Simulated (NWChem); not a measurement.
C2HF2S (charge −1): energy and gradient calculation

The run: energy and gradient calculation of C2HF2S, charge −1. Method and program: B3LYP/6-31G*, RKS (NWChem 7.3.0).

The geometry comes from this level: GFN2-xTB.

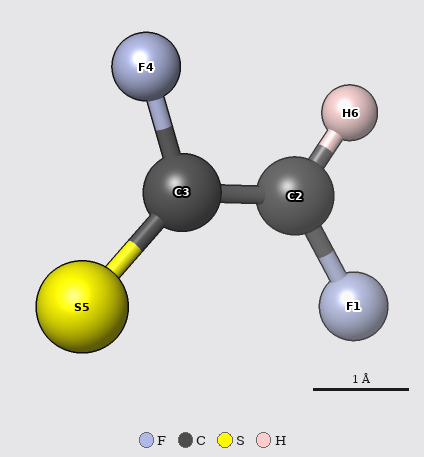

The input geometry (ball-and-stick view, seen at a tilt; atoms are numbered from 1 in the order of the input). Bond lengths as drawn: C–C 1.34 Å, C–F 1.37 to 1.40 Å, C–H 1.08 Å and C–S 1.67 Å.

Input file:
```
echo
start m1
title "C2HF2S gradient"
memory total 2200 mb
charge -1

geometry units angstrom noautosym nocenter noautoz
  F    -1.377520    0.816470    0.919160
  C    -0.253040    0.073510    0.665410
  C     0.262040   -0.095580   -0.564130
  F     1.410710   -0.900770   -0.513180
  S    -0.207850    0.461130   -2.070860
  H     0.165650   -0.354770    1.563600
end

basis spherical bse
  * library 6-31G*
end

dft
  xc b3lyp
  grid xfine
  convergence energy 1e-08
  iterations 100
  mulliken
  noprint "final vectors analysis"
end

task dft gradient
```

Hardware: 1 thread of AMD EPYC (Zen 4), 16 GiB of memory available, shared host.

Run as:
```bash
nwchem m1.nw > m1.out
```

What the program printed:
```
============================== echo of input deck ==============================
echo
start m1
title "C2HF2S gradient"
memory total 2200 mb
charge -1

geometry units angstrom noautosym nocenter noautoz
  F    -1.377520    0.816470    0.919160
  C    -0.253040    0.073510    0.665410
  C     0.262040   -0.095580   -0.564130
  F     1.410710   -0.900770   -0.513180
  S    -0.207850    0.461130   -2.070860
  H     0.165650   -0.354770    1.563600
end

basis spherical bse
  * library 6-31G*
end

dft
  xc b3lyp
  grid xfine
  convergence energy 1e-08
  iterations 100
  mulliken
  noprint "final vectors analysis"
end

task dft gradient
================================================================================

             Northwest Computational Chemistry Package (NWChem) 7.3.0
             --------------------------------------------------------

           Job information
           ---------------

    nwchem branch   = 7.3.0
    use scalapack   = T
    input           = m1.nw
    prefix          = m1.
    data base       = ./m1.db
    status          = startup
    nproc           =        1

           Memory information
           ------------------

    heap     =     72089596 doubles =      550.0 Mbytes
    stack    =     72089601 doubles =      550.0 Mbytes
    global   =    144179200 doubles =     1100.0 Mbytes (distinct from heap & stack)
    total    =    288358397 doubles =     2200.0 Mbytes
    verify   = yes
    hardfail = no

           Directory information
           ---------------------

  0 permanent = .
  0 scratch   = .

                                NWChem Input Module
                                -------------------

                                  C2HF2S gradient
                                  ---------------

 Scaling coordinates for geometry "geometry" by  1.889725989
 (inverse scale =  0.529177249)

                             Geometry "geometry" -> ""
                             -------------------------

 Output coordinates in angstroms (scale by  1.889725989 to convert to a.u.)

  No.       Tag          Charge          X              Y              Z
 ---- ---------------- ---------- -------------- -------------- --------------
    1 F                    9.0000    -1.37752000     0.81647000     0.91916000
    2 C                    6.0000    -0.25304000     0.07351000     0.66541000
    3 C                    6.0000     0.26204000    -0.09558000    -0.56413000
    4 F                    9.0000     1.41071000    -0.90077000    -0.51318000
    5 S                   16.0000    -0.20785000     0.46113000    -2.07086000
    6 H                    1.0000     0.16565000    -0.35477000     1.56360000

      Atomic Mass
      -----------

      F                 18.998400
      C                 12.000000
      S                 31.972070
      H                  1.007825

 Effective nuclear repulsion energy (a.u.)     204.2219935261

            Nuclear Dipole moment (a.u.)
            ----------------------------
        X                 Y               Z
 ---------------- ---------------- ----------------
    -5.3049143842    11.5881588099   -51.6058845153

            XYZ format geometry
            -------------------
     6
 geometry
 F                    -1.37752000     0.81647000     0.91916000
 C                    -0.25304000     0.07351000     0.66541000
 C                     0.26204000    -0.09558000    -0.56413000
 F                     1.41071000    -0.90077000    -0.51318000
 S                    -0.20785000     0.46113000    -2.07086000
 H                     0.16565000    -0.35477000     1.56360000

 ==============================================================================
                                internuclear distances
 ------------------------------------------------------------------------------
       center one      |      center two      | atomic units |  angstroms
 ------------------------------------------------------------------------------
    2 C                |   1 F                |     2.59164  |     1.37143
    3 C                |   2 C                |     2.53932  |     1.34375
    4 F                |   3 C                |     2.65261  |     1.40370
    5 S                |   3 C                |     3.16266  |     1.67361
    6 H                |   2 C                |     2.04009  |     1.07957
 ------------------------------------------------------------------------------
                         number of included internuclear distances:          5
 ==============================================================================

 ==============================================================================
                                 internuclear angles
 ------------------------------------------------------------------------------
        center 1       |       center 2       |       center 3       |  degrees
 ------------------------------------------------------------------------------
    1 F                |   2 C                |   3 C                |   123.49
    1 F                |   2 C                |   6 H                |   112.27
    3 C                |   2 C                |   6 H                |   124.24
    2 C                |   3 C                |   4 F                |   110.65
    2 C                |   3 C                |   5 S                |   132.40
    4 F                |   3 C                |   5 S                |   116.95
 ------------------------------------------------------------------------------
                            number of included internuclear angles:          6
 ==============================================================================

 Summary of "ao basis" -> "" (spherical)
 ------------------------------------------------------------------------------
       Tag                 Description            Shells   Functions and Types
 ---------------- ------------------------------  ------  ---------------------
 *                           6-31G*                   on all atoms

                                 NWChem DFT Module
                                 -----------------

                                  C2HF2S gradient

                      Basis "ao basis" -> "ao basis" (spherical)
                      -----
  [basis functions not shown]

 Summary of "ao basis" -> "ao basis" (spherical)
 ------------------------------------------------------------------------------
       Tag                 Description            Shells   Functions and Types
 ---------------- ------------------------------  ------  ---------------------
 F                           6-31G*                  6       14   3s2p1d
 C                           6-31G*                  6       14   3s2p1d
 S                           6-31G*                  8       18   4s3p1d
 H                           6-31G*                  2        2   2s

 Summary of "ao basis" -> "ao basis" (spherical)
 ------------------------------------------------------------------------------
       Tag                 Description            Shells   Functions and Types
 ---------------- ------------------------------  ------  ---------------------
 F                           6-31G*                  6       14   3s2p1d
 C                           6-31G*                  6       14   3s2p1d
 S                           6-31G*                  8       18   4s3p1d
 H                           6-31G*                  2        2   2s

  Caching 1-el integrals
  itol2e modified to match energy
  convergence criterion.
  tol_rho modified to match energy
  convergence criterion.

            General Information
            -------------------
          SCF calculation type: DFT
          Wavefunction type:  closed shell.
          No. of atoms     :     6
          No. of electrons :    48
           Alpha electrons :    24
            Beta electrons :    24
          Charge           :    -1
          Spin multiplicity:     1
          Use of symmetry is: off; symmetry adaption is: off
          Maximum number of iterations: 100
          AO basis - number of functions:    76
                     number of shells:    34
          Convergence on energy requested:  1.00D-08
          Convergence on density requested:  1.00D-05
          Convergence on gradient requested:  5.00D-04

              XC Information
              --------------
                         B3LYP Method XC Potential
                     Hartree-Fock (Exact) Exchange  0.200
                        Slater Exchange Functional  0.800 local
                    Becke 1988 Exchange Functional  0.720 non-local
              Lee-Yang-Parr Correlation Functional  0.810
                  VWN I RPA Correlation Functional  0.190 local

             Grid Information
             ----------------
          Grid used for XC integration:  xfine
          Radial quadrature: Mura-Knowles
          Angular quadrature: Lebedev.
          Tag              B.-S. Rad. Rad. Pts. Rad. Cut. Ang. Pts.
          ---              ---------- --------- --------- ---------
          F                   0.50      100          10.0      1454
          C                   0.70      100          10.0      1454
          S                   1.00      125          10.0      1454
          H                   0.35      100          11.0      1202
          Grid pruning is: on
          Number of quadrature shells:   625
          Spatial weights used:  Erf1

          Convergence Information
          -----------------------
          Convergence aids based upon iterative change in
          total energy or number of iterations.
          Levelshifting, if invoked, occurs when the
          HOMO/LUMO gap drops below (HL_TOL):  1.00D-02
          DIIS, if invoked, will attempt to extrapolate
          using up to (NFOCK): 10 stored Fock matrices.

                    Damping( 0%)  Levelshifting(0.5)       DIIS
                  --------------- ------------------- ---------------
          dE  on:    start            ASAP                start
          dE off:    2 iters        100 iters           100 iters

      Screening Tolerance Information
      -------------------------------
          Density screening/tol_rho:  1.00D-11
          AO Gaussian exp screening on grid/accAOfunc:  18
          CD Gaussian exp screening on grid/accCDfunc:  20
          XC Gaussian exp screening on grid/accXCfunc:  20
          Schwarz screening/accCoul:  1.00D-09

      Superposition of Atomic Density Guess
      -------------------------------------

 Sum of atomic energies:        -672.01908562

 Renormalizing density from      47.00 to     48

      Non-variational initial energy
      ------------------------------

 Total energy =    -682.159139
 1-e energy   =   -1364.770101
 2-e energy   =     478.388969
 HOMO         =       0.110712
 LUMO         =       0.407142

   Time after variat. SCF:      0.3

     ---------------------------------------------
      Total Density - Mulliken Population Analysis
     ---------------------------------------------

    Atom       Charge   Shell Charges
 -----------   ------   -------------------------------------------------------
    1 F    9     9.44   2.00  0.90  3.22  1.03  2.28  0.01
    2 C    6     5.85   2.00  0.66  1.64  0.52  0.98  0.05
    3 C    6     5.35   2.00  0.64  1.41  0.50  0.74  0.06
    4 F    9     9.50   2.00  0.91  3.23  1.04  2.32  0.01
    5 S   16    16.89   2.00  2.00  5.96  1.20  2.83  0.66  2.22  0.02
    6 H    1     0.97   0.50  0.47
   Time prior to 1st pass:      0.3

 Grid_pts file          = ./m1.gridpts.0
 Record size in doubles =  12289        No. of grid_pts per rec  =   3070
 Max. records in memory =    327        Max. recs in file   = *********

           Memory utilization after 1st SCF pass:
           Heap Space remaining (MW):       34.51            34513068
          Stack Space remaining (MW):       72.09            72089044

   convergence    iter        energy       DeltaE   RMS-Dens  Diis-err    time
 ---------------- ----- ----------------- --------- --------- ---------  ------
 d= 0,ls=0.0,diis     1   -674.4920216679 -8.79D+02  2.61D-02  1.41D+00     1.8
 d= 0,ls=0.0,diis     2   -674.3471250372  1.45D-01  1.85D-02  2.53D+00     3.1
 d= 0,ls=0.0,diis     3   -674.6585876165 -3.11D-01  5.54D-03  1.35D-01     4.3
 d= 0,ls=0.0,diis     4   -674.6763020902 -1.77D-02  1.12D-03  9.44D-03     5.6
 d= 0,ls=0.0,diis     5   -674.6772388781 -9.37D-04  3.02D-04  1.56D-03     7.0
  Resetting Diis
 d= 0,ls=0.0,diis     6   -674.6773810968 -1.42D-04  6.14D-05  2.34D-05     8.4
 d= 0,ls=0.0,diis     7   -674.6773833269 -2.23D-06  6.56D-05  4.65D-06     9.8
 d= 0,ls=0.0,diis     8   -674.6773819205  1.41D-06  4.09D-05  1.49D-05    11.2
 d= 0,ls=0.0,diis     9   -674.6773839803 -2.06D-06  3.23D-06  4.48D-08    12.5
 d= 0,ls=0.0,diis    10   -674.6773839855 -5.22D-09  7.87D-07  6.25D-09    13.9

         Total DFT energy =     -674.677383985531
      One electron energy =    -1349.345149100983
           Coulomb energy =      528.604393571449
    Exchange-Corr. energy =      -58.158621982094
 Nuclear repulsion energy =      204.221993526097

 Numeric. integr. density =       48.000000010232

     Total iterative time =     13.6s

     ---------------------------------------------
      Total Density - Mulliken Population Analysis
     ---------------------------------------------

    Atom       Charge   Shell Charges
 -----------   ------   -------------------------------------------------------
    1 F    9     9.34   2.00  0.93  3.31  1.03  2.06  0.02
    2 C    6     5.98   2.00  0.67  2.01  0.45  0.80  0.06
    3 C    6     5.76   2.00  0.69  1.93  0.46  0.60  0.08
    4 F    9     9.38   2.00  0.93  3.30  1.04  2.09  0.01
    5 S   16    16.60   2.00  2.00  5.97  1.31  3.03  0.60  1.66  0.04
    6 H    1     0.94   0.54  0.40

     -------------------------------------------
      Total Density - Lowdin Population Analysis
     -------------------------------------------

    Atom       Charge   Shell Charges
 -----------   ------   -------------------------------------------------------
    1 F    9     9.17   1.99  0.92  3.19  0.83  2.20  0.03
    2 C    6     6.16   1.99  0.53  1.83  0.41  1.25  0.15
    3 C    6     6.07   1.99  0.55  1.74  0.41  1.21  0.18
    4 F    9     9.20   1.99  0.93  3.19  0.84  2.21  0.03
    5 S   16    16.49   2.00  1.99  5.90  1.06  2.86  0.68  1.96  0.05
    6 H    1     0.91   0.50  0.41

 center of mass
 --------------
 x =  -0.11420509 y =   0.24909376 z =  -1.10835779

 moments of inertia (a.u.)
 ------------------
         609.289679610876         172.839853289766         110.514169344324
         172.839853289766         762.789241816052          -1.879435723381
         110.514169344324          -1.879435723381         392.971398256500

     Multipole analysis of the density
     ---------------------------------

     L   x y z        total         alpha         beta         nuclear
     -   - - -        -----         -----         ----         -------
     0   0 0 0     -1.000000    -24.000000    -24.000000     47.000000

     1   1 0 0      0.308744      2.806829      2.806829     -5.304914
     1   0 1 0     -0.594079     -6.091119     -6.091119     11.588159
     1   0 0 1      2.480568     27.043226     27.043226    -51.605885

     2   2 0 0    -30.798434    -80.577939    -80.577939    130.357445
     2   1 1 0      1.824702     42.717092     42.717092    -83.609483
     2   1 0 1      0.674061     22.946014     22.946014    -45.217968
     2   0 2 0    -29.453527    -44.933396    -44.933396     60.413266
     2   0 1 1      1.075051      8.219193      8.219193    -15.363335
     2   0 0 2    -38.108677   -171.896215   -171.896215    305.683753

            General Information
            -------------------
          SCF calculation type: DFT
          Wavefunction type:  closed shell.
          No. of atoms     :     6
          No. of electrons :    48
           Alpha electrons :    24
            Beta electrons :    24
          Charge           :    -1
          Spin multiplicity:     1
          Use of symmetry is: off; symmetry adaption is: off
          Maximum number of iterations: 100
          AO basis - number of functions:    76
                     number of shells:    34
          Convergence on energy requested:  1.00D-08
          Convergence on density requested:  1.00D-05
          Convergence on gradient requested:  5.00D-04

              XC Information
              --------------
                         B3LYP Method XC Potential
                     Hartree-Fock (Exact) Exchange  0.200
                        Slater Exchange Functional  0.800 local
                    Becke 1988 Exchange Functional  0.720 non-local
              Lee-Yang-Parr Correlation Functional  0.810
                  VWN I RPA Correlation Functional  0.190 local

             Grid Information
             ----------------
          Grid used for XC integration:  xfine
          Radial quadrature: Mura-Knowles
          Angular quadrature: Lebedev.
          Tag              B.-S. Rad. Rad. Pts. Rad. Cut. Ang. Pts.
          ---              ---------- --------- --------- ---------
          F                   0.50      100          10.0      1454
          C                   0.70      100          10.0      1454
          S                   1.00      125          10.0      1454
          H                   0.35      100          11.0      1202
          Grid pruning is: on
          Number of quadrature shells:   625
          Spatial weights used:  Erf1

          Convergence Information
          -----------------------
          Convergence aids based upon iterative change in
          total energy or number of iterations.
          Levelshifting, if invoked, occurs when the
          HOMO/LUMO gap drops below (HL_TOL):  1.00D-02
          DIIS, if invoked, will attempt to extrapolate
          using up to (NFOCK): 10 stored Fock matrices.

                    Damping( 0%)  Levelshifting(0.5)       DIIS
                  --------------- ------------------- ---------------
          dE  on:    start            ASAP                start
          dE off:    2 iters        100 iters           100 iters

      Screening Tolerance Information
      -------------------------------
          Density screening/tol_rho:  1.00D-11
          AO Gaussian exp screening on grid/accAOfunc:  18
          CD Gaussian exp screening on grid/accCDfunc:  20
          XC Gaussian exp screening on grid/accXCfunc:  20
          Schwarz screening/accCoul:  1.00D-09

                            NWChem DFT Gradient Module
                            --------------------------

                                  C2HF2S gradient

  charge          =  -1.00
  wavefunction    = closed shell

                         DFT ENERGY GRADIENTS

    atom               coordinates                        gradient
                 x          y          z           x          y          z
   1 F      -2.603135   1.542905   1.736961    0.001664  -0.001432   0.002021
   2 C      -0.478176   0.138914   1.257443   -0.000479   0.001101  -0.005345
   3 C       0.495184  -0.180620  -1.066051   -0.004584   0.004848  -0.010757
   4 F       2.665855  -1.702208  -0.969770   -0.001309   0.001350  -0.002761
   5 S      -0.392780   0.871409  -3.913358    0.006802  -0.007827   0.020176
   6 H       0.313033  -0.670418   2.954776   -0.002094   0.001959  -0.003334

                 ----------------------------------------
                 |  Time  |  1-e(secs)   |  2-e(secs)   |
                 ----------------------------------------
                 |  CPU   |       0.00   |       2.19   |
                 ----------------------------------------
                 |  WALL  |       0.00   |       2.19   |
                 ----------------------------------------

 Task  times  cpu:       17.6s     wall:       17.6s
 Total times  cpu:       17.6s     wall:       17.6s
```

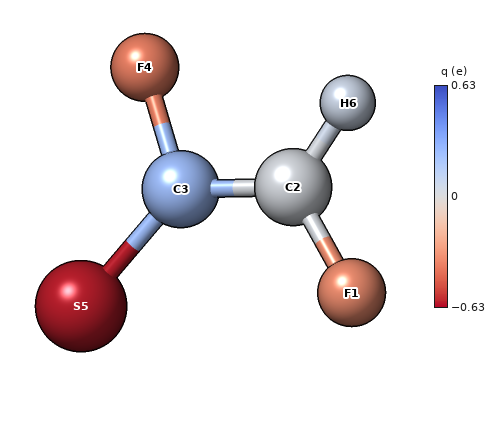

Mulliken charges, as the colour of each atom (ball-and-stick view, seen at a tilt; atoms are numbered from 1 in the order of the input). By element: F −0.38 to −0.34, C +0.02 to +0.24, S −0.60 and H +0.06 e.

Key numbers:

| quantity | value |
| --- | --- |
| outcome | converged |
| total energy | −674.677384 hartree |
| basis functions | 76 |
| largest force | 1.166 eV/Å |
| wall time | 18 s |
| peak memory | 0.13 GiB |
